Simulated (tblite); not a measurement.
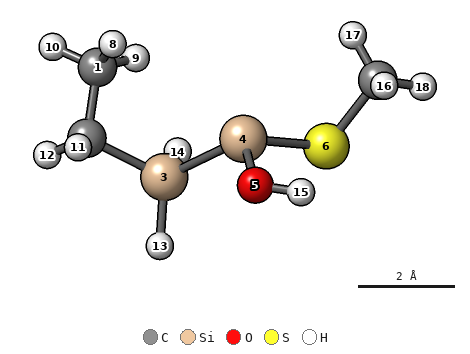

*The starting structure (ball-and-stick view, seen at a tilt; atoms are numbered from 1 in the order of the input).*

# C$_{3}$H$_{11}$OSSi$_{2}$: geometry relaxation (part 1 of 2)

System: C$_{3}$H$_{11}$OSSi$_{2}$, multiplicity 2, SMILES CC[SiH2][Si](O)SC.
Method: GFN2-xTB geometry optimisation, gas phase (tblite 0.8.0).

It belongs to a series of runs on one base structure; here: H removed from Si.

Input:
```
{"job": {"kind": "relax", "xc": "GFN2-xTB", "basis": "xTB"}, "charge": 0, "multiplicity": 2}
C     -2.330600     1.223000    -0.291300
C     -2.589300    -0.269600    -0.209300
Si    -1.058900    -1.082700    -0.957500
Si     0.756800    -0.451000     0.187000
O      1.115600    -1.559700     1.463300
S      2.350400    -0.536800    -1.262700
C      3.530600     0.762100    -0.749100
H     -1.898000     1.610400     0.645900
H     -1.602300     1.463100    -1.100800
H     -3.292900     1.714300    -0.557600
H     -2.669100    -0.558800     0.863600
H     -3.498300    -0.538200    -0.781600
H     -1.205300    -2.523300    -1.056300
H     -0.901200    -0.430300    -2.284500
H      2.081100    -1.749000     1.508400
H      3.776600     0.540100     0.321600
H      3.018600     1.742000    -0.875400
H      4.407400     0.650900    -1.404900
```

The first line tells a small driver script what to run in tblite; the rest is the geometry in Å.

Run on 1 CPU thread, shared host.

Command:
```bash
OMP_NUM_THREADS=1 python <driver script> task.json out
```

Output:
```
step      E/eV     max force
  0    -620.05298    2.119
  1    -620.25580    1.130
  2    -620.34467    0.845
  3    -620.37243    0.644
  4    -620.42221    0.290
  5    -620.43215    0.242
  6    -620.45079    0.247
  7    -620.45962    0.316
  8    -620.47158    0.366
  9    -620.48231    0.296
 10    -620.49206    0.224
 11    -620.49869    0.204
 12    -620.50545    0.255
 13    -620.51341    0.243
 14    -620.52136    0.229
 15    -620.52804    0.230
 16    -620.53297    0.203
 17    -620.53704    0.203
 18    -620.54173    0.231
 19    -620.54689    0.222
 20    -620.55183    0.178
 21    -620.55605    0.153
 22    -620.55930    0.126
 23    -620.56190    0.125
 24    -620.56443    0.138
 25    -620.56658    0.170
 26    -620.56879    0.114
 27    -620.57064    0.105
 28    -620.57221    0.089
 29    -620.57394    0.104
 30    -620.57691    0.140
 31    -620.58019    0.147
 32    -620.58348    0.159
 33    -620.58655    0.184
 34    -620.59005    0.176
 35    -620.59413    0.191
 36    -620.59770    0.186
 37    -620.59988    0.114
 38    -620.60114    0.101
 39    -620.60190    0.138
 40    -620.60321    0.093
 41    -620.60459    0.078
 42    -620.60570    0.096
 43    -620.60667    0.104
 44    -620.60772    0.078
 45    -620.60874    0.056
 46    -620.60938    0.054
 47    -620.60991    0.052
 48    -620.61047    0.054
 49    -620.61106    0.061
 50    -620.61172    0.057
 51    -620.61249    0.077
 52    -620.61331    0.070
 53    -620.61394    0.049
 54    -620.61426    0.036
 55    -620.61443    0.031
 56    -620.61460    0.031
 57    -620.61479    0.038
 58    -620.61501    0.037
 59    -620.61520    0.024
 60    -620.61533    0.025
 61    -620.61549    0.034
 62    -620.61570    0.049
 63    -620.61598    0.048
 64    -620.61626    0.036
 65    -620.61658    0.040
 66    -620.61697    0.056
 67    -620.61746    0.069
 68    -620.61797    0.056
 69    -620.61831    0.050
 70    -620.61849    0.046
 71    -620.61864    0.041
 72    -620.61880    0.039
 73    -620.61911    0.035
 74    -620.61935    0.035
 75    -620.61965    0.044
 76    -620.61992    0.046
 77    -620.62023    0.044
 78    -620.62054    0.035
 79    -620.62084    0.038
 80    -620.62107    0.034
 81    -620.62124    0.029
 82    -620.62139    0.025
 83    -620.62156    0.035
 84    -620.62176    0.036
 85    -620.62195    0.026
 86    -620.62210    0.025
 87    -620.62224    0.026
 88    -620.62240    0.036
 89    -620.62261    0.040
 90    -620.62286    0.035
 91    -620.62305    0.038
 92    -620.62318    0.036
 93    -620.62335    0.032
 94    -620.62363    0.038
 95    -620.62400    0.047
 96    -620.62446    0.051
 97    -620.62486    0.052
 98    -620.62522    0.050
 99    -620.62563    0.039
100    -620.62608    0.057
101    -620.62649    0.074
102    -620.62681    0.051
103    -620.62707    0.030
104    -620.62723    0.027
105    -620.62734    0.027
106    -620.62750    0.026
107    -620.62766    0.027
108    -620.62781    0.027
109    -620.62796    0.036
110    -620.62812    0.032
111    -620.62829    0.041
112    -620.62847    0.035
113    -620.62866    0.033
114    -620.62887    0.032
115    -620.62912    0.037
116    -620.62949    0.045
117    -620.63000    0.056
118    -620.63057    0.061
119    -620.63102    0.044
120    -620.63126    0.068
121    -620.63166    0.048
122    -620.63194    0.047
123    -620.63223    0.042
124    -620.63249    0.039
125    -620.63285    0.036
126    -620.63331    0.047
127    -620.63393    0.059
128    -620.63462    0.052
129    -620.63538    0.068
130    -620.63001    0.333
131    -620.63623    0.084
132    -620.63682    0.099
133    -620.63836    0.080
134    -620.62815    0.584
135    -620.64109    0.077
136    -620.64301    0.066
137    -620.64497    0.462
138    -620.65018    0.090
139    -620.65377    0.097
140    -620.65938    0.379
141    -620.66622    0.132
142    -620.67158    0.144
143    -620.67702    0.296
144    -620.68197    0.169
145    -620.68545    0.169
146    -620.69345    0.146
147    -620.69932    0.157
148    -620.70544    0.172
149    -620.70782    0.253
150    -620.71129    0.147
151    -620.71263    0.175
152    -620.71396    0.089
153    -620.71468    0.113
154    -620.71572    0.112
155    -620.71754    0.100
156    -620.71897    0.100
157    -620.72057    0.097
158    -620.72221    0.107
159    -620.72386    0.089
160    -620.72517    0.110
161    -620.72618    0.110
162    -620.72614    0.179
163    -620.72833    0.067
164    -620.72906    0.051
165    -620.73056    0.078
166    -620.73127    0.076
167    -620.73222    0.069
168    -620.73314    0.069
169    -620.73384    0.068
170    -620.73435    0.057
171    -620.73468    0.046
172    -620.73490    0.031
173    -620.73507    0.030
174    -620.73522    0.036
175    -620.73538    0.032
176    -620.73558    0.036
177    -620.73583    0.042
178    -620.73614    0.048
179    -620.73650    0.058
180    -620.73694    0.055
181    -620.73742    0.052
182    -620.73790    0.054
183    -620.73833    0.044
184    -620.73869    0.042
185    -620.73902    0.039
186    -620.73933    0.038
187    -620.73960    0.040
188    -620.73983    0.040
189    -620.74005    0.034
190    -620.74029    0.037
191    -620.74056    0.044
192    -620.74080    0.056
193    -620.74104    0.043
194    -620.74129    0.034
195    -620.74171    0.047
196    -620.74206    0.052
197    -620.74261    0.050
198    -620.74310    0.070
199    -620.74356    0.073
200    -620.74413    0.046
201    -620.74475    0.058
202    -620.74522    0.064
203    -620.74601    0.063
204    -620.74701    0.067
205    -620.74833    0.091
206    -620.74966    0.109
207    -620.75133    0.187
208    -620.75272    0.098
209    -620.75409    0.098
210    -620.75484    0.094
211    -620.75540    0.039
212    -620.75579    0.061
213    -620.75608    0.041
214    -620.75631    0.033
215    -620.75639    0.026
216    -620.75647    0.019
217    -620.75657    0.024
218    -620.75664    0.027
219    -620.75677    0.028
220    -620.75688    0.027
221    -620.75699    0.030
222    -620.75707    0.029
223    -620.75716    0.031
224    -620.75725    0.021
225    -620.75738    0.022
226    -620.75747    0.022
227    -620.75759    0.030
228    -620.75766    0.030
229    -620.75772    0.011
230    -620.75775    0.012
231    -620.75779    0.017
232    -620.75782    0.019
233    -620.75786    0.016
234    -620.75790    0.016
235    -620.75794    0.015
236    -620.75798    0.014
237    -620.75801    0.012
238    -620.75804    0.013
239    -620.75807    0.014
240    -620.75810    0.016
241    -620.75813    0.019
242    -620.75817    0.018
243    -620.75823    0.020
244    -620.75830    0.024
245    -620.75837    0.020
246    -620.75843    0.022
247    -620.75847    0.016
248    -620.75852    0.016
249    -620.75858    0.014
250    -620.75862    0.011
251    -620.75865    0.011
252    -620.75868    0.011
253    -620.75871    0.017
254    -620.75876    0.021
255    -620.75883    0.026
256    -620.75890    0.042
257    -620.75897    0.020
258    -620.75908    0.032
259    -620.75927    0.043
260    -620.75955    0.040
261    -620.75983    0.055
262    -620.76007    0.050
263    -620.75918    0.154
264    -620.76035    0.030
265    -620.76041    0.022
266    -620.76051    0.014
267    -620.76054    0.012
268    -620.76056    0.007
```

Trajectory as extended XYZ (Å, eV, eV/Å), 12 of the 269 frames kept, from step=0 to step=268:
```
18
Properties=species:S:1:pos:R:3:forces:R:3 step=0 energy=-620.05298
C    -2.3306    1.2230   -0.2913   -0.2950   0.8640  -0.4680
C    -2.5893   -0.2696   -0.2093    0.1900  -0.3940   0.4660
Si   -1.0589   -1.0827   -0.9575   -0.4380  -0.3230  -0.7080
Si    0.7568   -0.4510    0.1870    0.6380  -0.4510   1.9700
O     1.1156   -1.5597    1.4633    1.1030   0.9650  -1.3900
S     2.3504   -0.5368   -1.2627    0.4210  -0.2490  -0.4800
C     3.5306    0.7621   -0.7491   -0.2080   0.0560   0.6410
H    -1.8980    1.6104    0.6459   -0.4580  -0.0550  -0.4610
H    -1.6023    1.4631   -1.1008   -0.5840  -0.0130   0.4880
H    -3.2929    1.7143   -0.5576    0.8040   0.1100   0.4780
H    -2.6691   -0.5588    0.8636   -0.4520   0.0480  -0.8530
H    -3.4983   -0.5382   -0.7816    0.4970   0.0370   0.6230
H    -1.2053   -2.5233   -1.0563   -0.1490  -0.3260  -0.1920
H    -0.9012   -0.4303   -2.2845   -0.0600  -0.3410   0.1160
H     2.0811   -1.7490    1.5084   -1.2170   0.0030   0.1500
H     3.7766    0.5401    0.3216   -0.0010   0.5300  -0.9970
H     3.0186    1.7420   -0.8754    0.6380  -0.6700   0.1870
H     4.4074    0.6509   -1.4049   -0.4290   0.2070   0.4280
18
Properties=species:S:1:pos:R:3:forces:R:3 step=24 energy=-620.56443
C    -2.3954    1.2848   -0.2554    0.0090   0.0180   0.0010
C    -2.5356   -0.2371   -0.2477   -0.0570   0.0810   0.0090
Si   -1.0519   -1.1781   -0.9849    0.0210   0.1000   0.0540
Si    0.8380   -0.4409    0.1162    0.1260   0.0090  -0.0560
O     1.2418   -1.3166    1.4331   -0.0900   0.0230  -0.0030
S     2.5670   -0.6518   -1.2513   -0.0210   0.0790   0.0480
C     3.5877    0.7671   -0.7157   -0.0490  -0.0620  -0.0140
H    -1.8805    1.6406    0.6348    0.0420  -0.0630  -0.0250
H    -1.8360    1.6260   -1.1232   -0.0160  -0.0160  -0.0520
H    -3.3750    1.7591   -0.2877    0.0080   0.0090   0.0620
H    -2.7484   -0.5684    0.7682    0.0010  -0.0330   0.0200
H    -3.4112   -0.5089   -0.8371   -0.0070  -0.0210  -0.0380
H    -1.4559   -2.5927   -1.0256    0.0420  -0.0550  -0.0110
H    -0.8967   -0.7436   -2.3807   -0.0180  -0.0340  -0.0060
H     1.9766   -1.9255    1.4842    0.0200  -0.0150  -0.0200
H     3.8533    0.6377    0.3303    0.0120   0.0610  -0.0440
H     3.0324    1.6903   -0.8634    0.0390  -0.0670   0.0220
H     4.4811    0.7643   -1.3352   -0.0620  -0.0140   0.0540
18
Properties=species:S:1:pos:R:3:forces:R:3 step=49 energy=-620.61106
C    -2.3852    1.2844   -0.2366    0.0100  -0.0340  -0.0130
C    -2.5548   -0.2285   -0.2982   -0.0220  -0.0200   0.0130
Si   -1.0471   -1.1664   -0.9947    0.0220   0.0490   0.0030
Si    0.8484   -0.3870    0.0755   -0.0390  -0.0130   0.0070
O     1.1408   -1.2919    1.4033   -0.0090   0.0200  -0.0170
S     2.6196   -0.6633   -1.2064   -0.0290  -0.0190   0.0080
C     3.6152    0.7748   -0.6959   -0.0120  -0.0050  -0.0020
H    -1.5993    1.5570    0.4654    0.0090  -0.0040  -0.0070
H    -2.1226    1.6774   -1.2156    0.0110   0.0150  -0.0200
H    -3.3103    1.7628    0.0813    0.0120   0.0040   0.0220
H    -2.8083   -0.6015    0.6938    0.0250  -0.0020   0.0560
H    -3.4132   -0.4569   -0.9303   -0.0050  -0.0210  -0.0280
H    -1.3341   -2.6089   -0.8994   -0.0280   0.0240  -0.0140
H    -0.9531   -0.8581   -2.4261    0.0170  -0.0100  -0.0320
H     1.8560   -1.9229    1.4666    0.0200  -0.0110   0.0270
H     3.8695    0.6948    0.3570    0.0010  -0.0100  -0.0040
H     3.0529    1.6845   -0.8808    0.0260   0.0130  -0.0170
H     4.5168    0.7560   -1.3002   -0.0070   0.0240   0.0170
18
Properties=species:S:1:pos:R:3:forces:R:3 step=73 energy=-620.61911
C    -2.3600    1.2691   -0.2470   -0.0140  -0.0140  -0.0170
C    -2.5383   -0.2431   -0.2815    0.0050   0.0050   0.0140
Si   -1.0513   -1.1702   -1.0327   -0.0020   0.0150  -0.0230
Si    0.8209   -0.3938    0.0696    0.0150  -0.0080   0.0160
O     1.1085   -1.2689    1.4178    0.0180  -0.0080  -0.0050
S     2.5999   -0.6702   -1.1982   -0.0040  -0.0200   0.0040
C     3.5910    0.7699   -0.6864    0.0110   0.0120  -0.0030
H    -1.4948    1.5420    0.3555   -0.0030  -0.0050   0.0040
H    -2.2116    1.6561   -1.2521   -0.0010   0.0160  -0.0180
H    -3.2372    1.7541    0.1774   -0.0110   0.0090   0.0050
H    -2.7290   -0.6018    0.7307    0.0090  -0.0090   0.0200
H    -3.4301   -0.4834   -0.8616    0.0230   0.0020  -0.0040
H    -1.3861   -2.6048   -1.0106    0.0050  -0.0020  -0.0080
H    -0.9112   -0.8072   -2.4494   -0.0350  -0.0020   0.0020
H     1.8467   -1.8682    1.5225   -0.0150   0.0100   0.0060
H     3.8114    0.7099    0.3751   -0.0050  -0.0010   0.0100
H     3.0510    1.6838   -0.9114   -0.0170   0.0050  -0.0020
H     4.5115    0.7330   -1.2591    0.0230  -0.0040  -0.0010
18
Properties=species:S:1:pos:R:3:forces:R:3 step=97 energy=-620.62486
C    -2.3708    1.2647   -0.2609   -0.0170   0.0260  -0.0080
C    -2.4963   -0.2531   -0.2371   -0.0010   0.0120  -0.0090
Si   -1.0482   -1.1403   -1.1036    0.0180  -0.0350   0.0040
Si    0.8363   -0.4227    0.0175    0.0030   0.0290   0.0200
O     1.0390   -1.2713    1.3981   -0.0110  -0.0110  -0.0050
S     2.6762   -0.7486   -1.1419    0.0170  -0.0050   0.0210
C     3.5936    0.7544   -0.6683    0.0040   0.0000  -0.0130
H    -1.4495    1.5776    0.2293   -0.0160   0.0180  -0.0100
H    -2.3602    1.6349   -1.2837    0.0370  -0.0310  -0.0180
H    -3.2074    1.7380    0.2504   -0.0070  -0.0260   0.0410
H    -2.5748   -0.5868    0.7989    0.0160  -0.0070  -0.0010
H    -3.4285   -0.5414   -0.7223   -0.0120  -0.0010  -0.0110
H    -1.3665   -2.5798   -1.1401   -0.0120   0.0250  -0.0070
H    -0.9812   -0.7078   -2.5067   -0.0070   0.0040   0.0270
H     1.7936   -1.8265    1.5894   -0.0120   0.0010  -0.0130
H     3.7456    0.7737    0.4073   -0.0180  -0.0020  -0.0180
H     3.0386    1.6292   -0.9918    0.0120   0.0120   0.0100
H     4.5518    0.7120   -1.1757    0.0050  -0.0090  -0.0090
```

Run time: the GFN2-xTB geometry optimisation behind this (18 atoms in its input) took 2 s (wall time) on one thread of Arm Neoverse V2, with a peak memory of 0.18 GiB. The machine was shared, so the time is rough.
